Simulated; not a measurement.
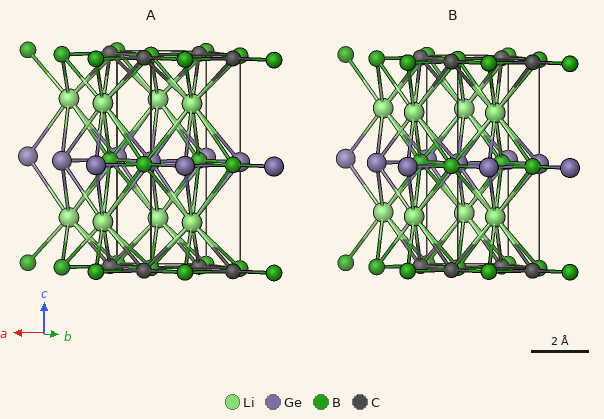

Two geometries of solid Li₂GeB₂C (a generated structure, set up in P-6m2) (coarse preliminary run), drawn at one scale. One is the start of a relaxation, the other its converged end. The picture is a ball-and-stick view of the cell of the calculation, repeated 2 × 2 × 1 with one cell outlined, seen from a free direction.

These are results of DFT PBEsol, scalar-relativistic, plane waves, PAW, not measurements. Settings: plane-wave cutoff 420 eV; k-point mesh 6 × 6 × 4; occupations gaussian; smearing width 0.1 eV; no spin polarisation; cell and atoms relaxed; force threshold 0.05 eV/Å; at most 80 steps.

Question: Which geometry has the lower energy?

Answer: Structure A is the relaxed one. After 5 accepted moves (7 points after the start) the energy has fallen by 362 meV per atom. Largest force component: 1.1 eV/Å at the start, 0.0047 eV/Å at the end. Pressure: 47.06 GPa at the start and 0.07 GPa at the end. The SCF was repeated twice at an unchanged geometry on a basis and grid sized afresh for the cell, which shifted the energy by 6.7 meV per atom at most. The largest moves relative to the cell, 0.22 Å, are those of Li atoms. Ge and B and C stay in place. The volume changes by +23.0 %, with a = b 2.893 → 3.175 Å (+9.7 %), c 7.370 → 7.529 Å (+2.2 %). Among the contacts that change: Ge–Li 2.487 → 2.788 Å, B–Li 2.487 → 2.788 Å, B–Ge 1.670 → 1.833 Å, B–C 1.670 → 1.833 Å. The space group stays P-6m2 (No. 187).

Time and hardware: the PBEsol cell relaxation behind this (6 atoms in its input) needed 54 s of wall time on 2 threads of AMD EPYC (Zen 3), with a peak memory of 0.42 GiB. Command: `dft run input.yaml --threads 2 --pin off --max-ram 6144MiB --backend cpu --events-out ev --progress --plain --runs-dir out`. The host was shared, and the program was a development build.
